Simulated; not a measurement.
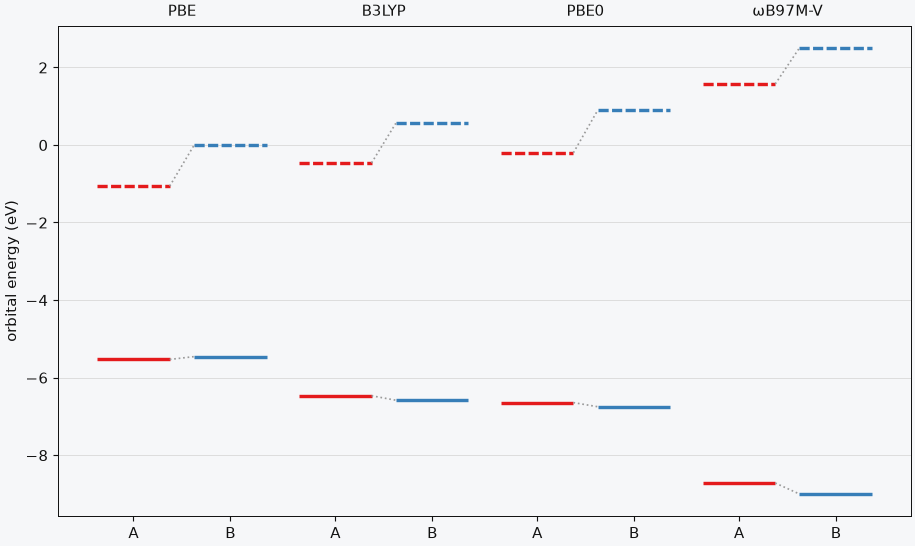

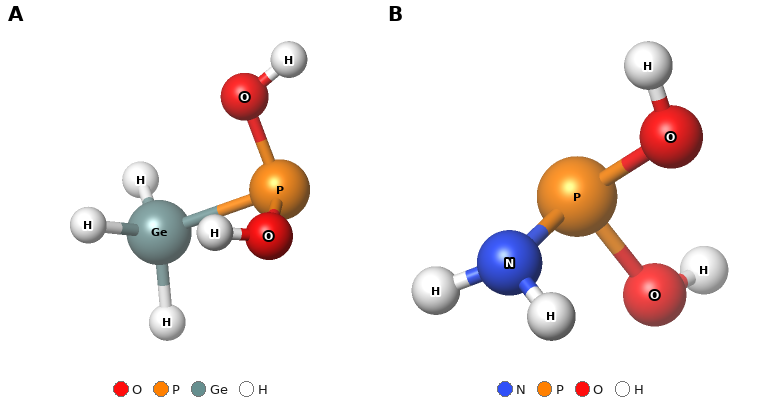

One change: A, GePH₅O₂ (SMILES O[P](O)[GeH3], trivalent P–OH tautomer), becomes B, PNH₄O₂ (SMILES NP(O)O, trivalent P–OH tautomer). GeH₃ on P is replaced by NH₂. HOMO (solid) and LUMO (dashed) computed in def2-TZVPP at PBE0-D4/def2-TZVP geometries, both minima by their frequencies, gas phase. Empty levels above zero depend strongly on the basis.

> What does the change do to HOMO and LUMO?

PBE: the HOMO rises by 0.07 eV, the LUMO rises by 1.05 eV, and the separation goes from 4.47 to 5.45 eV. B3LYP: the HOMO falls by 0.11 eV, the LUMO rises by 1.02 eV, and the separation goes from 6.01 to 7.14 eV. PBE0: the HOMO falls by 0.11 eV, the LUMO rises by 1.09 eV, and the separation goes from 6.44 to 7.64 eV. ωB97M-V: the HOMO falls by 0.28 eV, the LUMO rises by 0.93 eV, and the separation goes from 10.29 to 11.51 eV.

> Do the functionals agree on the effect?

Not on every direction; the HOMO shift lies between −0.28 and 0.07 eV and the LUMO shift between 0.93 and 1.09 eV, while the separations themselves differ by up to 6.1 eV between functionals.
